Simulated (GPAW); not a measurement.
# Eigenchannels: C₂ chain between two Pd chains

The transmission of a C₂ chain between two Pd chains is taken apart here into eigenchannels, independent ways through the junction (RPBE in GPAW, DZP basis). They are numbered by size at each energy, so that one number can stand for different waves at different energies. The atoms stand where they were built, without relaxation. Both spins are treated alike.

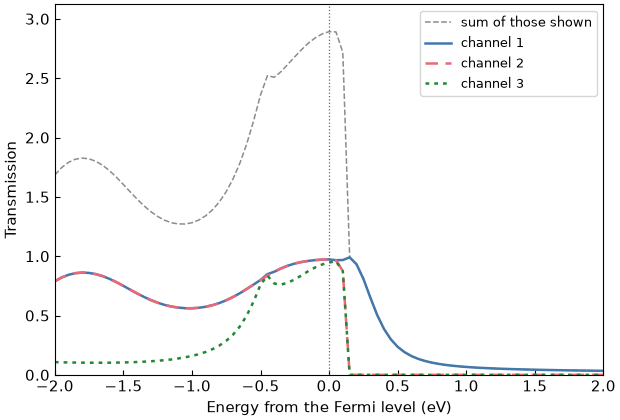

At the Fermi level channel 1, channel 2 and channel 3 pass 0.97, 0.97 and 0.95 of an electron wave for each spin. In this window channel 2 passes more than a tenth only up to 0.10 eV. The leads are straight, evenly spaced chains, which a free chain of such atoms needn't be.

Values given without a source come from calculations.

Run time: 3.7 min on 1 thread of Arm Neoverse V2, shared host (GPAW, transmission, RPBE, LCAO, Pd7C, 16 atoms, k-mesh 1×1×2, basis dzp, transverse mesh 1×1).
